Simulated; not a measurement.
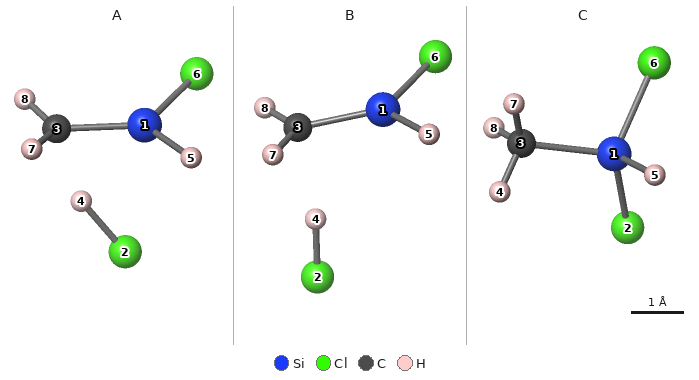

Three geometries of CH4Cl2Si: a saddle point and the two minima that it joins, in shuffled order. Style: ball-and-stick. Shown at a tilt. Sticks join atoms that are closer than about 1.2 times the sum of their covalent radii (a little more with hydrogen).

Stationary points at PBE0-D4/def2-TZVP, single-point energies with CCSD(T)/CBS, RPA@PBE, r2SCAN-D4 (def2-TZVPP where no basis is named). The energies are electronic, without zero-point or thermal terms, and both ends are the minima reached downhill from the saddle, with any fragments still in contact. CCSD(T)/CBS stands for a frozen-core estimate: MP2 correlation extrapolated from def2-TZVPP and def2-QZVPP, CCSD(T) minus MP2 from the smaller set.

Which frame is the transition state, what reaction does it lead through, and what barrier is to be expected?

Answer. Frame A is the saddle point. Counted by bonded pieces, C holds CH₄Cl₂Si and B holds CH₃ClSi + HCl. From C over the saddle to B, a bond forms: Cl2–H4 (3.36 → 1.44 → 1.31 Å). Bonds break: Si1–Cl2 (2.05 → 2.87 → 3.95 Å), C3–H4 (1.09 → 1.72 → 2.11 Å). The saddle has one imaginary mode, 502i cm⁻¹. With CCSD(T)/CBS the barrier is 3.69 eV from C and 0.33 eV from B, and B lies 3.37 eV above C. By Pauling bond orders of the changing bonds the saddle lies closer to B, the higher end, as Hammond's postulate suggests.

```csv
level,barrier from C (eV),barrier from B (eV),B less C (eV)
CCSD(T)/CBS,3.69,0.33,3.37
RPA@PBE,3.61,0.40,3.22
r2SCAN-D4,3.51,0.16,3.35
```

Against CCSD(T)/CBS, RPA@PBE comes closest on the barrier from C (−0.08 eV) and r2SCAN-D4 misses most (−0.18 eV).

Run times: 9 of the runs behind this (inputs of 8 atoms) took 2.2 to 78 s of wall time each (median 3.1 s), on 4 threads of Intel Xeon Platinum 8375C. Among them: r2SCAN-D4/def2-TZVPP (3 runs), 2.2 to 2.7 s each; PBE0-D4/def2-TZVP vibrational analysis (3 runs), 74 to 78 s each. Launch command: `dft run in.yaml --threads 4 --pin off --events-out ev --progress --plain --max-ram 9574MiB`. Each time covers all that its run computed. The hosts were shared, so the times are rough. The program was a development build.
